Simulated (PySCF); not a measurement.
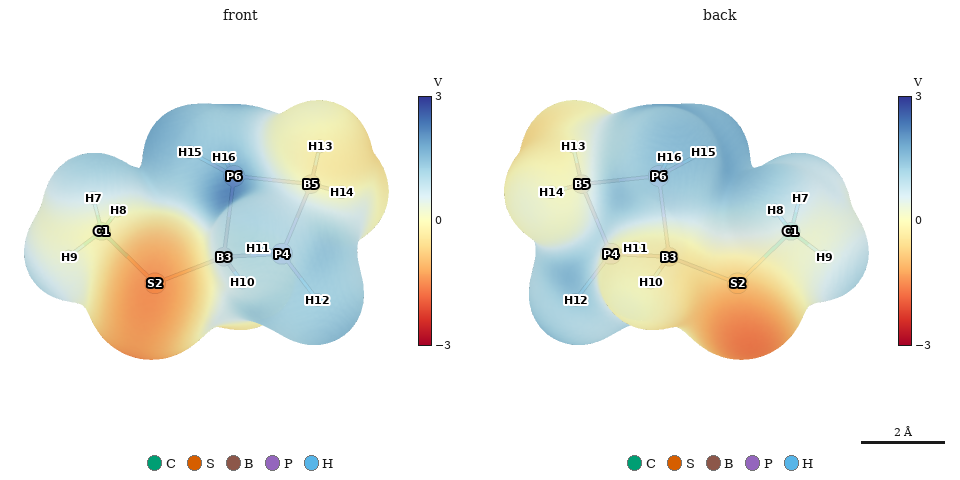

Figure. CH$_{10}$B$_{2}$P$_{2}$S. The molecular electrostatic potential painted on the density surface at 0.004 e/bohr³, seen from the front and from behind; the colour scale runs from red (negative) to blue (positive).

Geometry: GFN2-xTB, MD frame at 250 fs, 400 K.

All numbers below come from PBE0/pcSseg-1, SCF density, gas phase, non-relativistic (PySCF).

Input

```
{"job": {"kind": "nmr", "xc": "PBE0", "basis": "pcSseg-1", "pop": false}, "charge": 0, "multiplicity": 1}
C      2.632200     0.117600    -1.181700
S      1.591100    -1.304500    -0.541900
B      0.174600    -0.499500     0.453100
P     -1.587000    -1.164500    -0.082200
B     -2.425600     0.562300     0.009000
P     -0.518700     1.212000    -0.223000
H      2.362600     0.488400    -2.201500
H      2.442400     0.930900    -0.569300
H      3.584300    -0.265500    -1.085500
H      0.254100    -0.609300     1.668300
H     -1.525500    -1.600000    -1.402900
H     -2.221400    -2.375100     0.422900
H     -3.080600     1.013500    -0.844300
H     -2.741500     0.771200     1.110800
H      0.093300     1.476800    -1.422200
H      0.025800     2.208100     0.474100
```

Launched as:

```sh
OMP_NUM_THREADS=1 python probes_run.py task.json out
```

**Describe the electrostatic potential map.**

The most negative region (about −1.7 V) lies over S2, the most positive (about +2.1 V) over P4 and P6.

**How polar is the molecule by this calculation?**

Its dipole moment is 2.05 D.

The PBE0/pcSseg-1 NMR shielding run behind this (16 atoms in its input) needed 80 s on one thread (processor not recorded).
